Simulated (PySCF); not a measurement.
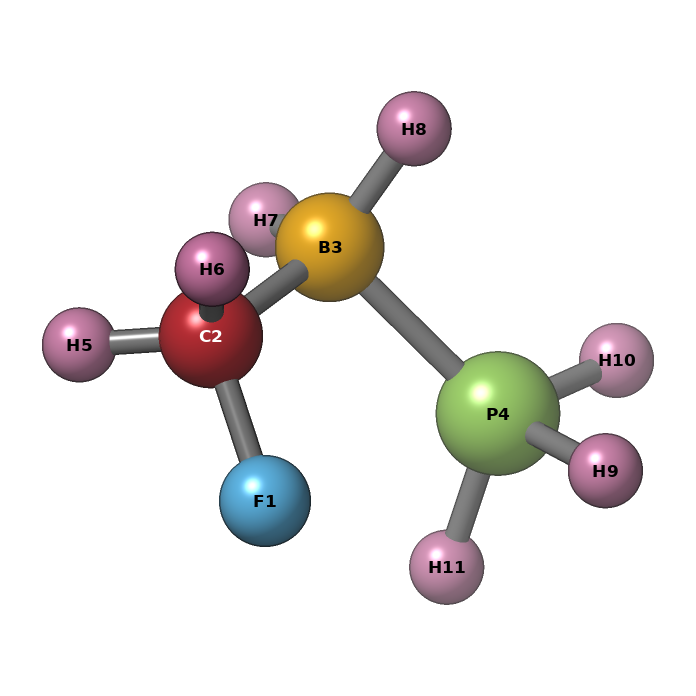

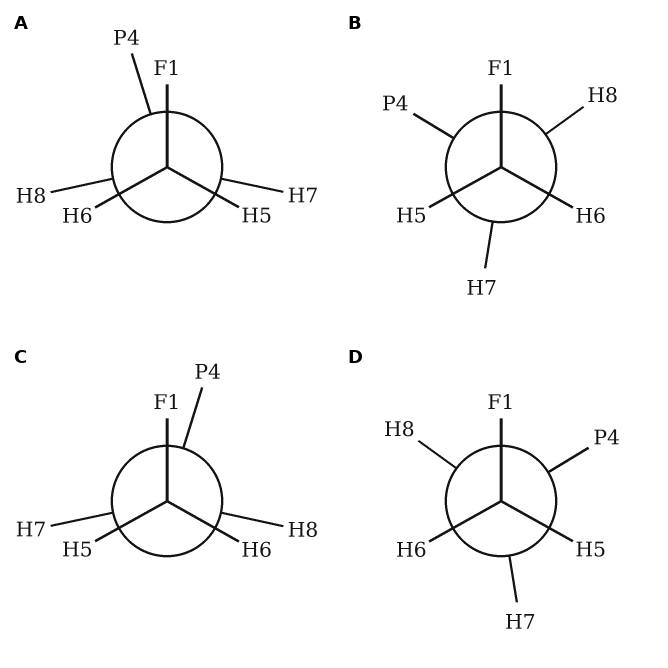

Distant atoms are faded towards the background colour. Bonds that would overlap in a projection are set slightly apart. The geometry was computed by an optimisation with PBE0-D3(BJ)/def2-SVP. No frequency run is at hand to confirm it as a minimum.

**Which Newman projection shows the view along C2–B3, with C2 in front?**

A. The torsion angle F1–C2–B3–P4 is −1°, synperiplanar (eclipsed).

Time and hardware: the PBE0-D3(BJ)/def2-SVP geometry optimisation behind this (11 atoms in its input) needed 13 s on one thread (processor not recorded).
